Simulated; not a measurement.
## WH₂Cl₃F₃: nudged elastic band (part 2 of 2)

The same run, continued: WH₂Cl₃F₃; RKS BHLYP-D4/def2-SVP. It belongs to a series of runs on one base structure; here: band between the two ends.

Geometry of the input (Å):
```
W  -0.1581  0.2281  -0.3453
H  -0.7446  0.5442  1.1832
F  1.5632  0.6348  -0.8767
Cl -0.4170  2.4888  -0.5000
F  -1.9877  0.2218  -0.6241
F  0.6455  -1.0018  0.7903
Cl -0.2776  -1.4857  -1.8853
Cl 1.8144  1.3767  2.4615
H  2.0430  0.1178  2.4006
```

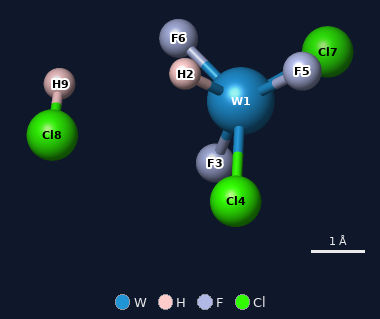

*The structure as given in the input (ball-and-stick view, seen at a tilt; atoms are numbered from 1 in the order of the input). Sticks mark near contacts.*

What the program printed, continued
```
NEB iter  48: max|band force component| = 5.405e-2 eV/Å  barrier→ = 2.1589 eV  barrier← = 2.8239 eV  CI = image 5  Δτ_max = 0.0250 Å  (365 SCF iters)
the calculation of the forces begins
reference -47556.88848819 eV, -1747.6834167242 hartree; 47, 47 occupied and 91, 91 virtual orbitals, 1394 factors
1406 factors; integrals over basis functions are off by at most 1.4e-3 eV
mean field evaluation 3680: about -47552.8532 eV, gradient 1.9e1 eV
mean field -47554.05934739 eV, -1747.5794477176 hartree, gradient 1.7e-5 eV, S^2 0.000000; 1 other end points of the search recorded, 0 dependent functions left out
the calculation of the forces begins
reference -47554.05956864 eV, -1747.5794558484 hartree; 47, 47 occupied and 91, 91 virtual orbitals, 1406 factors
NEB iter  49: max|band force component| = 4.158e-2 eV/Å  barrier→ = 2.1589 eV  barrier← = 2.8239 eV  CI = image 5  Δτ_max = 0.0000 Å  (835 SCF iters)
```

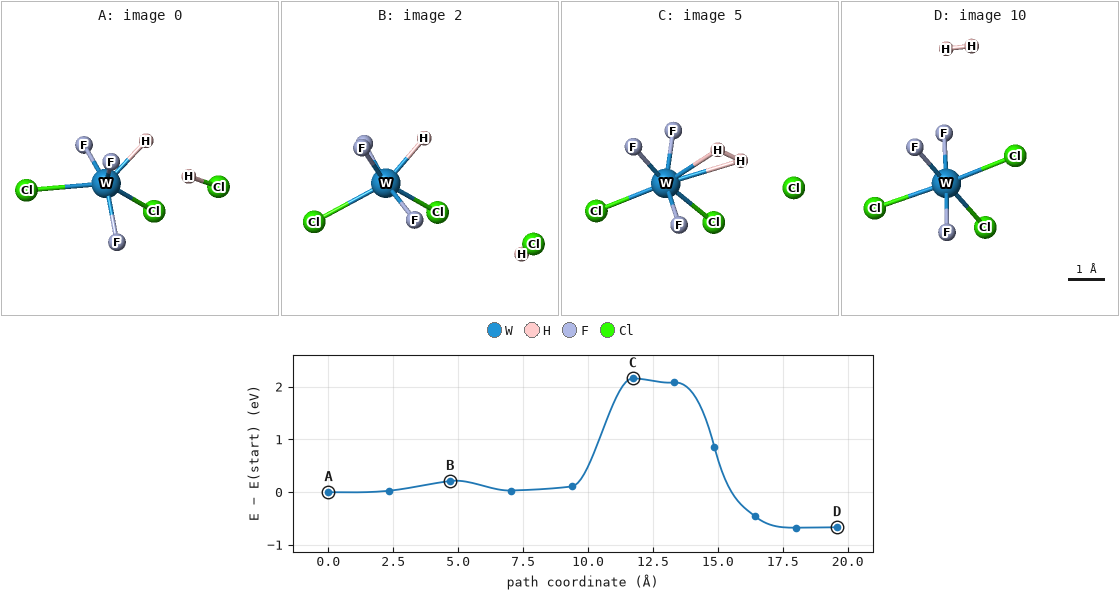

*Images of the last band (counted from 0; ball-and-stick, seen at a tilt) above the energy along the path; the line is a cubic interpolation that uses the forces.*

The highest image is number 5, 2.159 eV above the start and 2.824 eV above the end (the climbing image); the end lies 0.665 eV below the start. A further maximum stands at image 2, 0.212 eV from the start, so the path isn't one elementary step. The path is 19.58 Å long. The band converged in 49 iterations.

```
Total energy: -47554.53442822 eV, -1747.5969066159 hartree
Atom 0 at     0.118269    -0.046657    -0.282927 Å, force    -0.000458    -0.000478    -0.000022 eV/Å
Atom 1 at     0.449166    -0.009790     1.705302 Å, force    -0.000062    -0.000128    -0.000055 eV/Å
Atom 2 at     1.926412    -0.287810    -0.202920 Å, force    -0.000057     0.000078     0.000149 eV/Å
Atom 3 at     0.425788     2.137293    -0.567277 Å, force     0.000090     0.000229    -0.000353 eV/Å
Atom 4 at    -1.557337     0.276953     0.366370 Å, force     0.000208     0.000144    -0.000079 eV/Å
Atom 5 at    -0.089731    -1.834287     0.218463 Å, force     0.000272     0.000072    -0.000152 eV/Å
Atom 6 at    -0.323617    -0.623380    -2.416115 Å, force    -0.000052     0.000024     0.000279 eV/Å
Atom 7 at     0.936191     2.718847     1.976990 Å, force     0.000030     0.000022     0.000212 eV/Å
Atom 8 at     0.595954     0.793430     1.806214 Å, force     0.000030     0.000037     0.000021 eV/Å
Dipole moment:    -0.135690    -0.255160    -0.576937 e Å
this run last wrote the band of iteration 49 to [file]
```

The last band as extended XYZ (Å, eV, eV/Å)
```
9
Properties=species:S:1:pos:R:3:forces:R:3 image=0 energy=-47556.69313
W    -0.1581    0.2281   -0.3453   -0.0060   0.0144  -0.0115
H    -0.7446    0.5442    1.1832    0.0031  -0.0021  -0.0014
F     1.5632    0.6348   -0.8767   -0.0097   0.0003   0.0064
Cl   -0.4170    2.4888   -0.5000    0.0035  -0.0064  -0.0024
F    -1.9877    0.2218   -0.6241   -0.0056   0.0019  -0.0032
F     0.6455   -1.0018    0.7903    0.0111  -0.0070   0.0148
Cl   -0.2776   -1.4857   -1.8853    0.0009   0.0017  -0.0021
Cl    1.8144    1.3767    2.4615   -0.0001  -0.0072  -0.0030
H     2.0430    0.1178    2.4006    0.0029   0.0044   0.0025
9
Properties=species:S:1:pos:R:3:forces:R:3 image=1 energy=-47556.66482
W    -0.1575    0.0448   -0.3337   -0.0027   0.0074  -0.0280
H    -0.7352   -0.1660    1.2162   -0.0069   0.0177   0.0265
F     1.5718    0.5743   -0.6913    0.0173   0.0358  -0.0217
Cl   -0.3500    2.2473    0.3045    0.0031  -0.0140   0.0017
F    -1.9864    0.2106   -0.5679    0.0044  -0.0058   0.0018
F     0.5748   -1.5313    0.2786    0.0148   0.0123   0.0232
Cl   -0.3446   -0.9849   -2.3868   -0.0069  -0.0131   0.0067
Cl    2.0222    0.7622    2.5973   -0.0284  -0.0152  -0.0080
H     1.8860    1.9677    2.1871    0.0054  -0.0251  -0.0021
9
Properties=species:S:1:pos:R:3:forces:R:3 image=2 energy=-47556.48103
W    -0.2286   -0.1955   -0.3430    0.0007   0.0145  -0.0118
H    -0.6298   -0.6922    1.2240   -0.0246  -0.0063  -0.0030
F     1.5675   -0.1345   -0.0082   -0.0162   0.0532   0.0141
Cl   -0.3491    1.9095    0.4753    0.0081   0.0153   0.0043
F    -2.0674   -0.1804   -0.4617    0.0067   0.0175   0.0115
F    -0.0785   -2.0400   -0.3854    0.0347  -0.0142  -0.0215
Cl   -0.1806   -0.1831   -2.6599   -0.0151  -0.0518   0.0038
Cl    2.6039    1.8760    2.6391   -0.0063  -0.0185  -0.0011
H     1.8435    2.7649    2.1239    0.0121  -0.0097   0.0037
9
Properties=species:S:1:pos:R:3:forces:R:3 image=3 energy=-47556.66078
W    -0.1784   -0.2753   -0.2790    0.0007   0.0024  -0.0087
H     0.4962    0.1454    1.1726   -0.0134  -0.0033   0.0050
F     1.5287   -0.9669   -0.4446    0.0003   0.0079   0.0073
Cl   -0.7226    1.9122    0.2149   -0.0020  -0.0048   0.0084
F    -1.9822   -0.5147   -0.5981   -0.0042   0.0003  -0.0008
F    -0.4527   -1.8579    0.6384    0.0021   0.0001  -0.0127
Cl    0.2371    0.4265   -2.4258    0.0008  -0.0122  -0.0007
Cl    2.2614    1.7478    2.3404    0.0004   0.0093  -0.0023
H     1.2935    2.5073    1.9853    0.0152   0.0002   0.0043
9
Properties=species:S:1:pos:R:3:forces:R:3 image=4 energy=-47556.58434
W     0.0017   -0.3681   -0.3073    0.0028  -0.0121  -0.0075
H     0.5074    0.3139    1.1291   -0.0023   0.0220  -0.0197
F     1.7698   -0.7362   -0.5926   -0.0083  -0.0213  -0.0088
Cl    0.3080    1.9735   -0.5173   -0.0032  -0.0182  -0.0014
F    -1.6877   -0.1983    0.3703   -0.0110  -0.0202  -0.0070
F    -0.0682   -2.0717    0.3937    0.0040  -0.0151   0.0178
Cl   -0.5805   -0.1567   -2.5124   -0.0016   0.0156  -0.0163
Cl    1.2468    1.9828    2.9159    0.0065  -0.0242   0.0370
H     0.9838    2.3855    1.7247    0.0131   0.0737   0.0059
9
Properties=species:S:1:pos:R:3:forces:R:3 image=5 energy=-47554.53421
W     0.1183   -0.0467   -0.2829   -0.0005  -0.0005   0.0000
H     0.4492   -0.0098    1.7053   -0.0001  -0.0001  -0.0001
F     1.9264   -0.2878   -0.2029   -0.0001   0.0001   0.0001
Cl    0.4258    2.1373   -0.5673    0.0001   0.0002  -0.0004
F    -1.5573    0.2770    0.3664    0.0002   0.0001  -0.0001
F    -0.0897   -1.8343    0.2185    0.0003   0.0001  -0.0002
Cl   -0.3236   -0.6234   -2.4161   -0.0001   0.0000   0.0003
Cl    0.9362    2.7188    1.9770    0.0000   0.0000   0.0002
H     0.5960    0.7934    1.8062    0.0000   0.0000   0.0000
9
Properties=species:S:1:pos:R:3:forces:R:3 image=6 energy=-47554.61173
W     0.1101   -0.0262   -0.2029   -0.0127  -0.0015  -0.0027
H     0.4130   -0.5908    2.0134    0.0049   0.0563  -0.0301
F     1.9109   -0.3061   -0.0462    0.0019  -0.0030  -0.0208
Cl    0.4945    2.1870   -0.5956    0.0051   0.0221   0.0421
F    -1.4831    0.3915    0.5940    0.0002  -0.0077  -0.0197
F    -0.2280   -1.8726   -0.0250    0.0023   0.0007   0.0279
Cl   -0.3861   -0.3390   -2.4072   -0.0009  -0.0302  -0.0055
Cl    1.0684    3.5330    1.1766   -0.0064  -0.0978   0.0361
H     0.5815    0.1478    2.0970    0.0056   0.0611  -0.0272
9
Properties=species:S:1:pos:R:3:forces:R:3 image=7 energy=-47555.83205
W     0.1793    0.3611   -0.0968    0.1286   0.6418   0.1493
H     0.6037   -0.5795    2.0198    0.0132   0.0053   0.0470
F     1.9640   -0.0092   -0.1281    0.0329   0.2574   0.0419
Cl    0.1381    2.2761   -1.3543   -0.2475   0.1242  -1.1989
F    -1.4454    0.4089    0.7265    0.0227   0.2499   0.0399
F     0.0151   -1.5079    0.1394    0.1388   0.6245   0.2312
Cl   -0.4654   -0.3994   -2.1867    0.0542  -0.0243   0.2845
Cl    0.7686    2.4140    1.3317   -0.1656  -1.8537   0.2795
H     0.7231    0.1604    2.1527    0.0227  -0.0252   0.1256
9
Properties=species:S:1:pos:R:3:forces:R:3 image=8 energy=-47557.15255
W     0.1398    0.5475   -0.3720   -0.0129   0.0567  -0.0771
H     0.6992   -0.8268    2.6243    0.0299  -0.0834   0.1641
F     1.9376    0.2384   -0.5885   -0.0102   0.0703  -0.1368
Cl    0.0640    2.3725   -1.7387   -0.0234   0.0392  -0.0979
F    -1.5881    0.6807    0.2375   -0.0373   0.0765  -0.1351
F     0.1394   -1.0914    0.4837    0.0321   0.1205   0.0871
Cl   -0.4599   -0.6316   -2.2414   -0.0061  -0.0476  -0.0182
Cl    0.7091    1.9664    1.3323   -0.0103  -0.1385   0.0129
H     0.8400   -0.1311    2.8670    0.0381  -0.0937   0.2010
9
Properties=species:S:1:pos:R:3:forces:R:3 image=9 energy=-47557.36603
W     0.2043    0.6567   -0.5873    0.0002  -0.0009   0.0007
H     0.5537   -0.8909    3.0497    0.0001  -0.0006  -0.0010
F     1.9302    0.4532   -1.1885   -0.0002  -0.0002   0.0020
Cl   -0.1182    2.4119   -1.9915    0.0007  -0.0003  -0.0002
F    -1.5126    0.8127    0.0528   -0.0003   0.0004   0.0003
F     0.4665   -0.7786    0.5526   -0.0014  -0.0001  -0.0003
Cl   -0.5179   -0.8403   -2.1541    0.0003   0.0003  -0.0001
Cl    0.9502    2.0139    1.0891   -0.0010   0.0001   0.0004
H     0.5251   -0.7140    3.7813    0.0015   0.0014  -0.0018
9
Properties=species:S:1:pos:R:3:forces:R:3 image=10 energy=-47557.35812
W     0.3610    0.5711   -0.5430    0.0045   0.0156  -0.0173
H    -0.1541   -0.7949    3.0653    0.0162   0.0247   0.0190
F     1.8954    0.5927   -1.5560    0.0083   0.0126  -0.0078
Cl   -0.4071    2.4433   -1.5764    0.0059  -0.0038  -0.0022
F    -1.1559    0.4832    0.4903   -0.0200   0.0149   0.0239
F     0.9782   -0.9507    0.3037    0.0117  -0.0213   0.0097
Cl   -0.6250   -0.7882   -2.0932    0.0049  -0.0001   0.0060
Cl    1.4125    1.7997    1.0716   -0.0138  -0.0147  -0.0133
H     0.1761   -0.2316    3.4418   -0.0176  -0.0279  -0.0181
```

Summary

| quantity | value |
| --- | --- |
| outcome | converged |
| highest image above the start | 2.159 eV |
| highest image above the end | 2.824 eV |
| hardware | 4 threads of AMD EPYC (Zen 3), 24 GiB of memory available, shared host |
| wall time | 23 min (CPU time 87 min) |
| peak memory | 0.52 GiB |

Notes

Whether the highest image is a saddle point, and of what order, was not checked.
